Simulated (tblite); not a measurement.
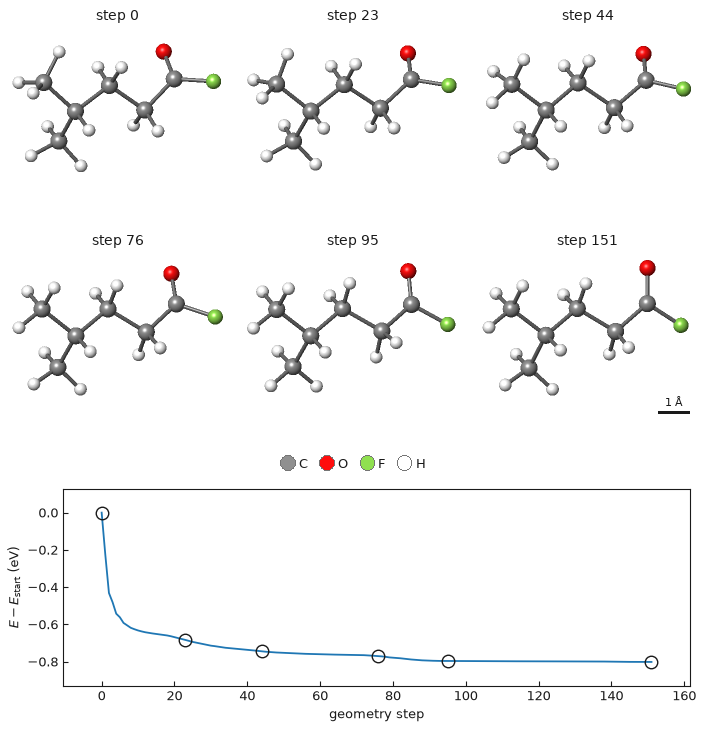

Frames of a relaxation of C$_{6}$H$_{11}$FO, marked on the history of the run. The picture is a ball-and-stick view, seen at a tilt.

Method: GFN2-xTB geometry optimisation, gas phase (tblite). 

Question: What happens along the run?

Answer: The atom that moves furthest after the best rigid fit is the F atom (1.08 Å). Largest moves by element: F 1.08 Å, O 0.83 Å, H 0.74 Å, C 0.16 Å. Near-neighbour distances that change, for instance: C–O 1.248 → 1.178 Å, C–H 1.133 → 1.093 Å, C–C 1.496 → 1.527 Å, C–H 1.105 → 1.088 Å. Bond angles that change, for instance: C–C–O 121.6° → 131.0°, C–C–C 104.7° → 111.8°, C–C–F 117.0° → 110.1°. Among other motions, groups turn about C–C by about 60°, C–C by about 40°. Over 151 geometry steps the energy falls by 0.801 eV. From step 0 to 23: an H atom moves most (0.35 Å), energy −0.683 eV. From step 23 to 44: an H atom moves most (0.39 Å), energy −0.061 eV. From step 44 to 76: the F atom moves most (0.32 Å), energy −0.026 eV. From step 76 to 95: the F atom moves most (0.46 Å), energy −0.026 eV. From step 95 to 151: the O atom moves most (0.40 Å), energy −0.005 eV.

| step | E − E(0), eV |
| --- | --- |
| 0 | 0.0000 |
| 1 | -0.2253 |
| 2 | -0.4313 |
| 3 | -0.4808 |
| 4 | -0.5423 |
| 5 | -0.5615 |
| 6 | -0.5918 |
| 7 | -0.6050 |
| 8 | -0.6182 |
| 9 | -0.6257 |
| 10 | -0.6324 |
| 17 | -0.6561 |
| 25 | -0.6939 |
| 32 | -0.7196 |
| 40 | -0.7361 |
| 47 | -0.7495 |
| 55 | -0.7570 |
| 62 | -0.7612 |
| 69 | -0.7634 |
| 77 | -0.7716 |
| 84 | -0.7865 |
| 92 | -0.7956 |
| 99 | -0.7965 |
| 106 | -0.7969 |
| 114 | -0.7978 |
| 121 | -0.7982 |
| 129 | -0.7985 |
| 136 | -0.7989 |
| 144 | -0.8009 |
| 151 | -0.8014 |

The GFN2-xTB geometry optimisation behind this (19 atoms in its input) needed 0.85 s on one thread of Arm Neoverse V2, with a peak memory of 0.18 GiB. The host was shared with other jobs, which can slow a run.
